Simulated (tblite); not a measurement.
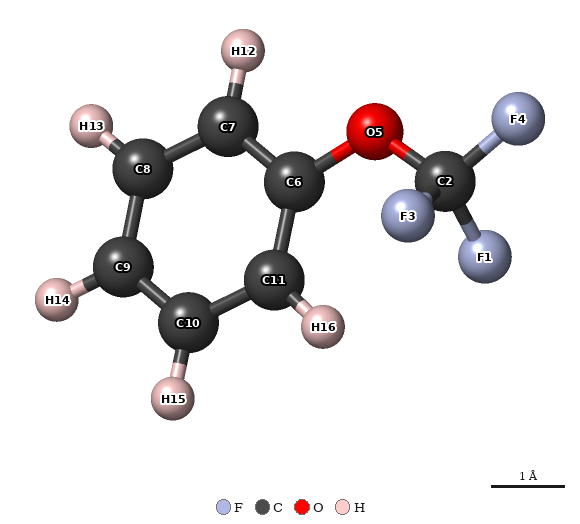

This is the input geometry for a relaxation of C7H5F3O. Style: ball-and-stick. Shown at a tilt.

Theory: GFN2-xTB geometry optimisation, gas phase in tblite.

```xyz
16

F     2.3219   -1.7938    0.6421
C     2.6071   -0.4817    0.4545
F     2.5170    0.1626    1.6454
F     3.8968   -0.3968    0.0451
O     1.7814    0.0984   -0.5155
C     0.4315    0.1165   -0.2969
C    -0.3143    0.7152   -1.3173
C    -1.6984    0.8057   -1.2130
C    -2.3505    0.2904   -0.0953
C    -1.6196   -0.3018    0.9281
C    -0.2257   -0.3915    0.8253
H     0.1814    1.1082   -2.1914
H    -2.2813    1.2671   -2.0064
H    -3.4333    0.3598   -0.0198
H    -2.1264   -0.6888    1.8018
H     0.3049   -0.8607    1.6610
```

**Predict the outcome.**

The largest move after the best rigid fit is that of F4, 0.075 Å. By element the largest moves are F 0.075 Å, H 0.052 Å, O 0.045 Å, C 0.044 Å. Near-neighbour distances that change, for instance: C2–O5 1.400 → 1.314 Å, O5–C6 1.368 → 1.409 Å, C2–F4 1.356 → 1.329 Å, C11–H16 1.095 → 1.078 Å. Bond angles that change, for instance: F1–C2–F3 108.9° → 105.3°, F1–C2–O5 111.9° → 114.5°, C10–C11–H16 117.0° → 119.4°. Over 25 geometry steps the energy falls by 21.2 kJ/mol. Cost: 0.14 s on 2 threads of Intel(R) Xeon(R) 6975P-C (shared host).

The structure at the end:

```xyz
16

F     2.3512   -1.7671    0.6592
C     2.5837   -0.4622    0.4229
F     2.5411    0.1315    1.6307
F     3.8410   -0.3721    0.0007
O     1.7922    0.0774   -0.4767
C     0.3975    0.1139   -0.2765
C    -0.3189    0.7093   -1.3049
C    -1.6943    0.7980   -1.2113
C    -2.3500    0.2963   -0.0981
C    -1.6237   -0.2946    0.9188
C    -0.2420   -0.3923    0.8405
H     0.2174    1.0913   -2.1578
H    -2.2533    1.2601   -2.0099
H    -3.4242    0.3666   -0.0248
H    -2.1266   -0.6887    1.7883
H     0.3015   -0.8585    1.6467
```

After the run, drawn alike:

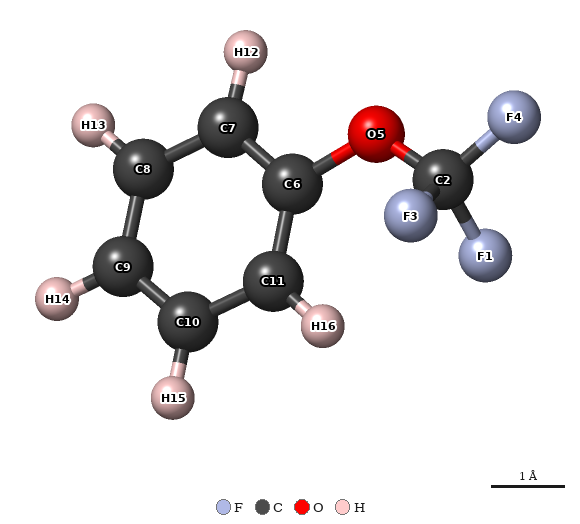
